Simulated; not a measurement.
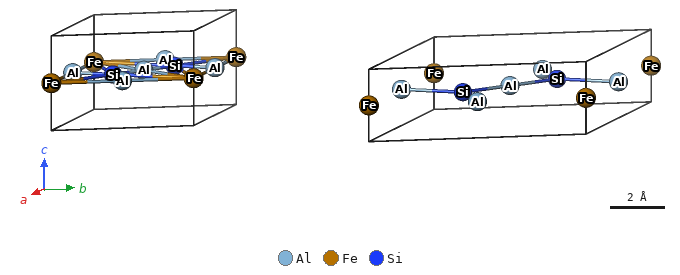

Two geometries of solid Al$_{3}$FeSi$_{2}$ (a generated structure, set up in P6/mmm) (coarse preliminary run), drawn at one scale. One is the start of a relaxation, the other its converged end. A ball-and-stick model of the cell of the calculation, seen slightly off an axis.

Level of theory: DFT PBE, scalar-relativistic, plane waves, PAW. (plane-wave cutoff 420 eV; k-point mesh 6 × 6 × 6; occupations gaussian; smearing width 0.1 eV; collinear spin; cell and atoms relaxed; force threshold 0.04 eV/Å; at most 70 steps)

Question: Which one is relaxed?

Answer: The right one is the relaxed one. No atom moves by more than 0.005 Å relative to the cell. The volume changes by +78.0 %, with a = b 5.408 → 8.252 Å (+52.6 %), c 3.547 → 2.712 Å (−23.5 %). Some distances before and after: Fe–Si 3.122 → 4.764 Å, Al–Fe 2.704 → 4.126 Å, Si–Si 3.547 → 2.712 Å, Fe–Fe 3.547 → 2.712 Å. Bonds break, among them: Al–Fe (2.70 → 4.13 Å). The space group stays P6/mmm (No. 191). Over 16 accepted moves (18 points after the start) the energy falls by 50.839 eV per cell of the calculation. All forces vanish by symmetry, so only the cell relaxes. Pressure: 176.44 GPa at the start and 0.24 GPa at the end. The SCF was repeated twice at an unchanged geometry on a basis and grid sized afresh for the cell, which shifted the energy by 2.468 eV per cell of the calculation at most. The run may lie on a higher electronic state than the lowest, so the end point isn't shown to be the ground-state structure. The run took 5.6 min on 1 thread of Arm Neoverse V2 (shared host), peak memory 0.57 GiB.
